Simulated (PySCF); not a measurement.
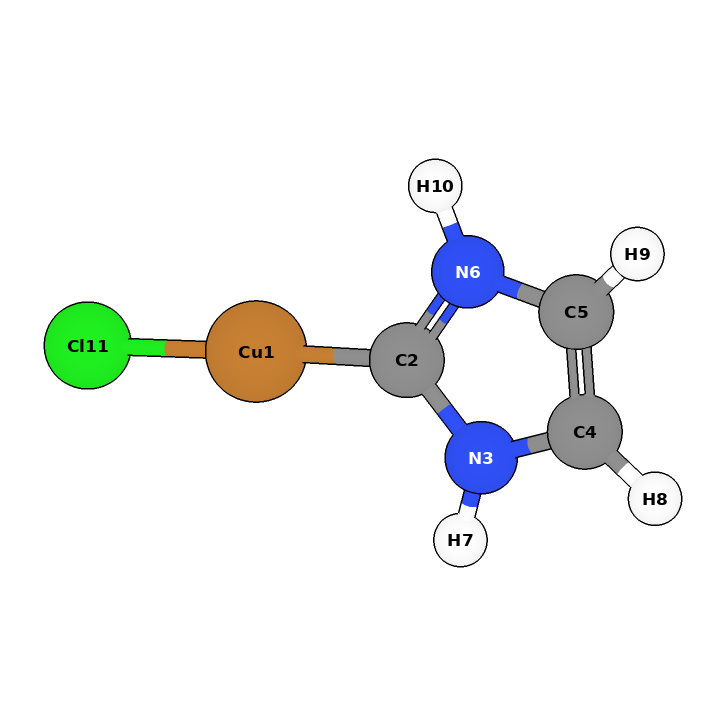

Numbered structure. The species is neutral and a spin singlet. Computed geometry: PBE0-D3(BJ)/def2-SVP optimisation. No frequency run is at hand to confirm it as a minimum.

### What is the geometry at C2?

C2 has 3 neighbours (Cu1 at 1.89, N3 at 1.35, N6 at 1.35 Å); the arrangement is trigonal planar.

### Describe the coordination of atom 3.

N3 has 3 neighbours (C2 at 1.35, C4 at 1.38, H7 at 1.01 Å); the arrangement is trigonal planar.

### Describe the coordination of atom 6.

N6 has 3 neighbours (C2 at 1.35, C5 at 1.38, H10 at 1.01 Å); the arrangement is trigonal planar.

### What is the geometry at Cu1?

Cu1 has 2 neighbours (C2 at 1.89, Cl11 at 2.11 Å); the arrangement is linear.

### What is the dihedral angle N6–C2–N3–C4?

0° in size, that is syn (eclipsed).

Timing: the PBE0-D3(BJ)/def2-SVP geometry optimisation behind this (11 atoms in its input) took 94 s of wall time on one thread of Arm Neoverse V1, with a peak memory of 0.54 GiB. The host was shared with other jobs.
